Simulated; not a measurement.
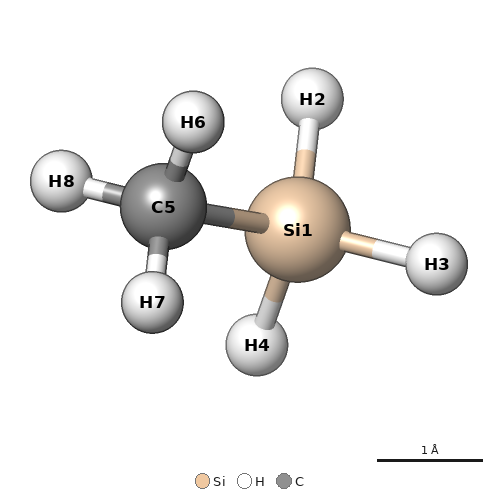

Orthographic view with a scale bar. Computed geometry: PBE0-D4/def2-TZVP optimisation.

Write Cartesian coordinates in Å in the frame of the picture: x to the right, y up, z towards the viewer, origin at the mean of the atomic positions.

```xyz
8
CH6Si
Si   0.60  -0.10  -0.64
H    0.75   1.14  -1.44
H    1.93  -0.43  -0.05
H    0.22  -1.21  -1.56
C   -0.68   0.12   0.71
H   -0.39   0.92   1.39
H   -0.78  -0.80   1.30
H   -1.65   0.36   0.28
```

Timing: the PBE0-D4/def2-TZVP relaxation behind this (8 atoms in its input) took 3.1 s (wall time) on 4 threads of Arm Neoverse V1. The host was shared with other jobs. The program was a development build.
